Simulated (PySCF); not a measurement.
Run report: BH3, single-point calculation

- system: BH3, SMILES B
- method: RPA (PBE)/def2-TZVPPD, RKS (PySCF 2.14.0)

The geometry comes from this level: PBE0-D4/def2-TZVP.

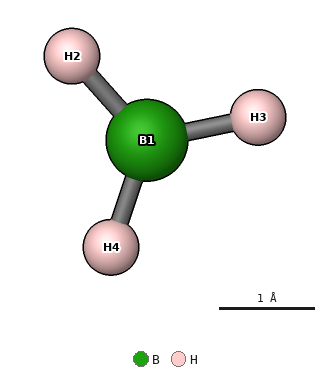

Fig. 1: The input geometry (ball-and-stick view, seen on its broad side; atoms are numbered from 1 in the order of the input).

### Input (calc.py)
```python
# B
from pyscf import gto, dft
from pyscf.gw.rpa import RPA

system = gto.M(
    atom=[
    ('B', (0.013900, -0.015100, -0.005100)),
    ('H', (0.982200, 0.381700, 0.568800)),
    ('H', (-0.276200, -1.171800, 0.043000)),
    ('H', (-0.664400, 0.744900, -0.626900)),
],
    verbose=3,
    basis='def2-tzvppd',
    max_memory=1860,
    spin=0,
)

mf = dft.RKS(system, xc='pbe')
mf.conv_tol = 1e-10
mf.grids.level = 5
mf.kernel()
if not mf.converged:
    mf = mf.newton().run(mf.mo_coeff, mf.mo_occ)

rpa = RPA(mf, frozen=1)
rpa.kernel()
e_exx = mf.to_hf().energy_tot(mf.make_rdm1())
e_tot = e_exx + rpa.e_corr
print('Final energy', e_tot)
```

Run on 1 thread of Intel Xeon (Sapphire Rapids), 32 GiB of memory available, shared host.

Run as:
```bash
OMP_NUM_THREADS=1 python calc.py
```

### The program's output
```
converged SCF energy = -26.5529081152761
E(RPA) = -26.6361288491169  E_corr = -0.242689334076696  E_hf = -26.3934395150402
Final energy -26.636119271890156
```

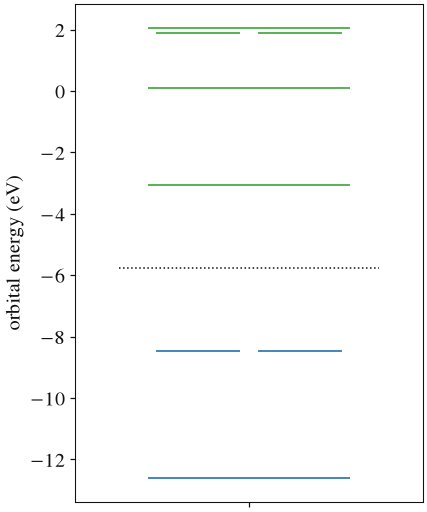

Fig. 2: Orbital energies near the frontier (SCF reference); the dotted line parts filled from empty levels, and levels within 0.02 eV of each other stand side by side. Highest filled −8.48 eV, lowest empty −3.06 eV, 5.42 eV apart.

### Summary

- outcome: converged
- total energy: −26.636119 hartree
- SCF energy: −26.552908 hartree
- correlation energy: −0.242689 hartree
- basis functions: 88
- HOMO of the SCF reference: −8.48 eV
- LUMO of the SCF reference: −3.06 eV
- wall time: 4.5 s
- peak memory: 0.41 GiB
